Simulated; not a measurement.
# TiGe2: one candidate structure

Where does TiGe2 go from the start given, marcasite type (Pnnm, No. 58)?

Computed with an electronic-structure code (DFT PBE, scalar-relativistic, plane waves, PAW, unless a step's input says otherwise).

## (1) The starting structure

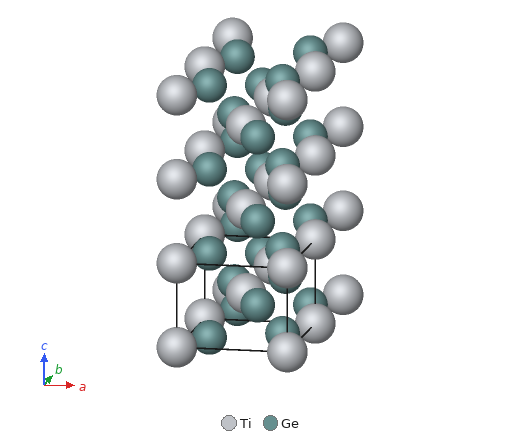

The starting structure, seen slightly off an axis (titanium light grey, germanium teal). 1×2×3 cells are drawn. Atoms on the faces are drawn again on the opposite ones.

As a file:

```cif
data_structure
_symmetry_space_group_name_H-M 'P 1'
_symmetry_Int_Tables_number 1
_cell_length_a 4.6187
_cell_length_b 5.6370
_cell_length_c 3.5190
_cell_angle_alpha 90.000
_cell_angle_beta 90.000
_cell_angle_gamma 90.000
_cell_volume 91.62
loop_
_atom_site_label
_atom_site_type_symbol
_atom_site_fract_x
_atom_site_fract_y
_atom_site_fract_z
_atom_site_occupancy
Ti1 Ti 0.00000 0.00000 0.00000 1
Ti2 Ti 0.50000 0.50000 0.50000 1
Ge1 Ge 0.20040 0.37870 0.00000 1
Ge2 Ge 0.79960 0.62130 0.00000 1
Ge3 Ge 0.70040 0.12130 0.50000 1
Ge4 Ge 0.29960 0.87870 0.50000 1
```

## (2) Probe: one point at the start

The input, input.yaml:

```yaml
crystal:
  lattice:
    - [4.6186650356, 0.0, 0.0]
    - [0.0, 5.6370450327, 0.0]
    - [0.0, 0.0, 3.5190224714]
  atoms:
    - { symbol: Ti, position: [0.0, 0.0, 0.0] }
    - { symbol: Ti, position: [0.5, 0.5, 0.5] }
    - { symbol: Ge, position: [0.2004, 0.3787, 0.0] }
    - { symbol: Ge, position: [0.7996, 0.6213, 0.0] }
    - { symbol: Ge, position: [0.7004, 0.1213, 0.5] }
    - { symbol: Ge, position: [0.2996, 0.8787, 0.5] }
basis:
  ecutwfc: 420
kpoints:
  mp_grid: { grid: [4, 4, 6] }
hamiltonian:
  xc: pbe
scf:
  occupations: { method: gaussian, width: 0.1 }
  lower_state_search: "off"
output:
  forces: true
  stress: true
  eigenvalues: true
```

Command:

```sh
$ dft run input.yaml --threads 1 --pin off --max-ram 2560MiB --backend cpu --events-out ev --progress --plain --runs-dir out
```

Output, cut to the lines that bear on the results:

```text
Warning: RAYON_NUM_THREADS=1 ignored (pool sized by the plan → 1); use --threads N
[...]
Pseudopotentials: kind: paw
Pseudopotential: Ti, paw, valence charge 12, recommended cutoff 420 eV (normal), Ti.paw
Pseudopotential: Ge, paw, valence charge 14, recommended cutoff 420 eV (normal), Ge.paw
Functional definition: PBE
[...]
Crystal: 6 atoms, lattice volume = 91.620 Å³
Basis set: ecut = 420 eV, 1775 PW (Γ), exchange–correlation on 64×80×48 points (8 copies of the dense FFT grid, shifted against one another)
Bands: 48, of which v1, the nominal top of the filled ones, is band 40 counted from 1 (39 counted from 0)
Symmetry: 8 space group operations
Space group: Pnnm (ITA 58), of the structure as read, at distance tolerance 4.5e-5 Å
[...]
SCF converged after 7 iterations
Free energy (F): -22172.692749 eV
[...]
E sigma→0 (E₀):  -22172.679051 eV
Entropy (-TS):   -0.027396 eV (-4.566 meV/atom)
Fermi energy:    14.301277 eV
[...]
--- Forces (eV/Å), atoms counted from 1 ---
  atom   1  Ti     0.00000000     0.00000000     0.00000000
  atom   2  Ti     0.00000000     0.00000000     0.00000000
  atom   3  Ge    -0.15226638     0.22845706     0.00000000
  atom   4  Ge     0.15226638    -0.22845706     0.00000000
  atom   5  Ge    -0.15226638    -0.22845706     0.00000000
  atom   6  Ge     0.15226638     0.22845706     0.00000000
[...]
--- Stress (GPa, compression-positive) ---
       52.203657       0.000000       0.000000
        0.000000      48.843172       0.000000
        0.000000       0.000000      46.823546
  P = ⅓ Tr σ = 49.2901 GPa (492.901 kbar)
--- Band table (eV; the first three rows and the last of 36) ---
[...]
```

It took 9.7 s on 1 thread of Intel Xeon Platinum 8259CL at 2.50GHz (Skylake/Cascade Lake), shared host; peak memory 0.49 GiB.

From the probe: pressure 49.3 GPa, largest force 0.27 eV/Å, gap on this mesh none (metal). Stress or forces are large, so a loose relaxation on a coarse mesh comes first.

(Part 1 of 3 ends here.)
